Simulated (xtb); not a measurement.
# triplet BSnH4OF at GFN2-xTB (GBSA methanol, fixed atoms (2))

Aim: a geometry optimisation of triplet BSnH4OF. 

The calculation is run with xtb 6.7.1 later snapshot.

2 further runs of the same task are left out: 1 that didn't finish, 1 set aside as unsound or not needed.

## (1) The system as given

BSnH4OF: 8 atoms, total charge 0, spin state triplet. SMILES of the parent species: `O[BH][SnH2][F]`. All atoms were displaced at random from a relaxed shape. That shape belongs to the parent species and isn't relaxed for this state. The run starts from this shape.

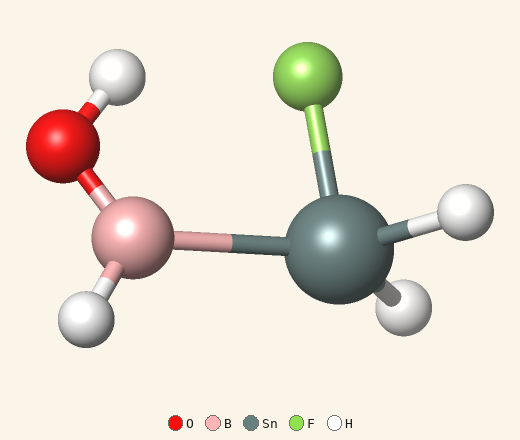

Viewed from a chosen angle; oxygen red, boron pink, tin teal, fluorine green, hydrogen white.

## (2) A structure relaxation at GFN2-xTB (GBSA methanol, fixed atoms (2))

Contents of xcontrol:

```
$scc
   maxiterations=500
$fix
   atoms: 2
$end
```

Contents of in.coord:

```
$coord angs
    -0.7822820     1.7001840    -0.5710520  O
    -0.1899150     1.1970920     0.4118210  B
     0.4475760    -0.9999020     0.4613440  Sn
    -0.1445240    -0.9786270    -1.4095840  F
    -0.8208580     0.9912290    -1.3424300  H
     0.0103640     1.9166080     1.3300580  H
     1.9592430    -1.5951820     0.1332750  H
    -0.3586010    -2.3659330     0.9574540  H
$end
```

The run is started by

```sh
$ xtb in.coord --opt loose --input xcontrol --molden --gbsa methanol -u 2 > in.out
```

Output:

```text
* xtb version 6.7.1
[...]
      * Solvation model:               GBSA
        Solvent                        methanol
[...]
        Solvent mass                       3.2040E+01 g/mol
[...]
          :  # basis functions                  26          :
[...]
          :  # electrons                        24          :
[...]
          :  Hamiltonian                  GFN2-xTB          :
[...]
          :  net charge                          0          :
          :  unpaired electrons                  2          :
[...]
   *** convergence criteria satisfied after 19 iterations ***
[...]
   *** GEOMETRY OPTIMIZATION CONVERGED AFTER 25 ITERATIONS ***
[...]
   *** convergence criteria satisfied after 3 iterations ***
[...]
         ::                     SUMMARY                     ::
         :::::::::::::::::::::::::::::::::::::::::::::::::::::
         :: total energy             -14.167267625449 Eh    ::
         :: w/o Gsasa/hb/shift       -14.158834078062 Eh    ::
         :: gradient norm              0.002090815800 Eh/a0 ::
         :: HOMO-LUMO gap              2.591927615105 eV    ::
         ::.................................................::
         :: SCC energy               -14.223318008092 Eh    ::
         :: -> isotropic ES            0.063771758865 Eh    ::
         :: -> anisotropic ES          0.002994094877 Eh    ::
         :: -> anisotropic XC         -0.001521880454 Eh    ::
         :: -> dispersion             -0.004835696723 Eh    ::
         :: -> Gsolv                  -0.018476436716 Eh    ::
         ::    -> Gelec               -0.010042889329 Eh    ::
         ::    -> Gsasa               -0.007337851971 Eh    ::
         ::    -> Ghb                 -0.004452624939 Eh    ::
         ::    -> Gshift               0.003356929523 Eh    ::
[...]
        13        1.0000           -0.3343243              -9.0974 (HOMO)
        14                         -0.2390727              -6.5055 (LUMO)
[...]
     #   Z          covCN         q      C6AA      α(0)
     1   8          1.593    -0.336    19.692     5.989
     2   5          2.254     0.310    28.476    10.721
     3  50          2.098     0.360   440.441    44.807
     4   9          0.671    -0.511    15.023     4.576
     5   1          0.805     0.402     0.480     1.088
     6   1          0.942    -0.021     3.442     2.900
     7   1          0.454    -0.103     9.884     5.486
     8   1          0.450    -0.102     9.909     5.501
[...]
molecular dipole:
                 x           y           z       tot (Debye)
 q only:        0.173       1.024       1.106
   full:        0.317       0.663       1.141       3.449
molecular quadrupole (traceless):
[...]
          | TOTAL ENERGY              -14.167267625449 Eh   |
          | GRADIENT NORM               0.001584680964 Eh/α |
          | HOMO-LUMO GAP               2.591927615105 eV   |
           -------------------------------------------------
[...]
```

Standard error:

```text
normal termination of xtb
```

It took 0.082 s on 1 thread of Arm Neoverse V2, shared host.

The path in brief:

```csv
step,energy from the first frame kept (eV)
0,0.0000
1,-0.8954
2,-1.4886
3,-1.8727
4,-2.2495
5,-2.3958
6,-2.4638
7,-2.5196
8,-2.5444
9,-2.5611
10,-2.5755
11,-2.5914
12,-2.6214
13,-2.6508
14,-2.6709
15,-2.6863
16,-2.6989
17,-2.7051
18,-2.7090
19,-2.7153
20,-2.7223
21,-2.7262
22,-2.7294
23,-2.7313
24,-2.7324
```

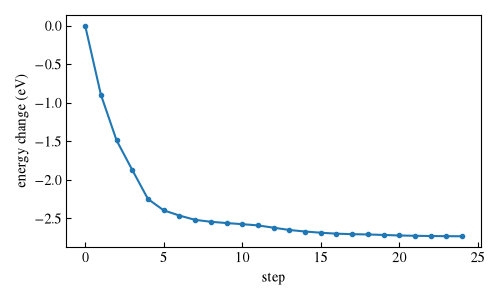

Energy along the run.

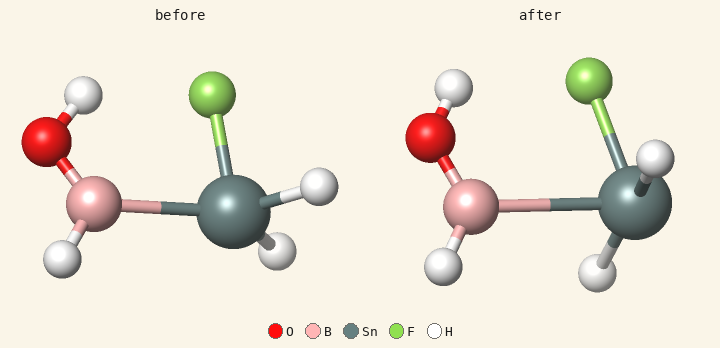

Before and after, at one scale.

After the run. Bond lengths: O1–B2 1.274 Å, Sn3–F4 2.160 Å, O1–H5 0.966 Å, B2–H6 1.161 Å. Angles: O1–B2–H6 125.8°, B2–O1–H5 125.6°.

## (3) What came out

Level: GFN2-xTB (GBSA methanol, fixed atoms (2)).

```
                      quantity          value
       total energy at the end   -14.16727 Eh
                 dipole moment         3.45 D
   HOMO energy (partly filled)       -9.10 eV
                   LUMO energy       -6.51 eV
             dispersion energy  -12.70 kJ/mol
    solvent term in the energy   -48.5 kJ/mol
mean polarisability (D4 model)     81.1 bohr³
```

What this shows: At the final geometry: Bond lengths: O1–B2 1.274 Å, Sn3–F4 2.160 Å, O1–H5 0.966 Å, B2–H6 1.161 Å. Angles: O1–B2–H6 125.8°, B2–O1–H5 125.6°. The optimisation took 25 steps and changed the energy by -2.732 eV. Mulliken charges run from -0.51 on F4 to +0.40 on H5.
